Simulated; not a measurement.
Two G0W0 runs on TeWS (2H monolayer).

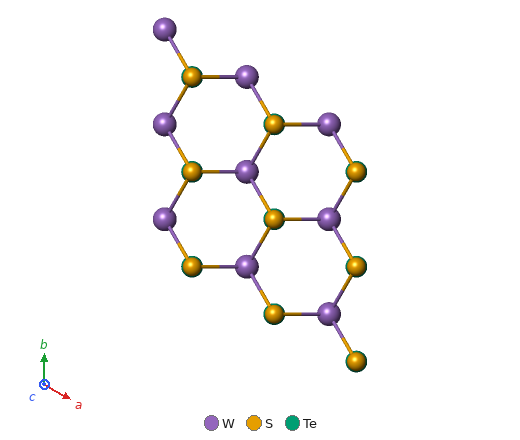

The structure (tungsten purple, sulfur orange, tellurium teal). 3×3×1 cells are drawn.

The cell holds 3 atoms: 1 W, 1 S and 1 Te. Its edges and angles: a = 3.329 Å, b = 3.329 Å, c = 30.000 Å, α = 90.0°, β = 90.0°, γ = 120.0°. Vacuum lies along c.

```
W S Te
1.0
     3.32926    0.00000    0.00000
    -1.66463    2.88322    0.00000
     0.00000    0.00000   30.00000
W S Te
1 1 1
Direct
  0.33333 0.66667 0.50719
  0.66667 0.33333 0.55679
  0.66667 0.33333 0.44321
```

The structure was relaxed with PBE-D3(BJ). The runs that relaxed it are not among those shown. Spin-orbit coupling is left out unless a run names it.

The first (start PBE, 6×6×1 mesh, 342 empty bands, screening to 65 eV, PAW set soft_1 files; 4 threads of Arm Neoverse V2, shared host) gave, on its mesh: starting gap 1.37 eV, G0W0 gap 2.03 eV, mean of 1 + 4πα/V (set by the cell height) 3.38, 2.3 min.

The second gave: starting gap 1.37 eV, G0W0 gap 2.04 eV, mean of 1 + 4πα/V (set by the cell height) 3.40, 33 s.

Q: What was changed in the input? Choose among start, files, mesh, bands and cutoff, frequency model or another key.

Changed: empty bands from 342 to 141 and screening cutoff (eV) from 65.0 to 36. The starting gap stayed, which rules out the functional and points to the GW step. Other changes could give like numbers; this is the one that was made.

Limits: not at the basis limit; coarse mesh for a sheet; no spin-orbit coupling.

[Paths, hosts, dates, memory and timing lines, banners, echoed tables and standing remarks are left out of the program output.]

[Logs are printed without paths, hosts, clocks, repeated set-up lines and the standing remarks that a program may print on its own settings, such as how far it seeks lower states.]

[Runs of the session that timed out or met a known fault of the program may be left out.]

[Cells called generated may have been cut or substituted from an entry of the Crystallography Open Database or the Materials Project.]

[Hosts, paths, dates, database ids (printed as entryN), source tags and the programs' standing remarks are cut or masked in the printed files.]
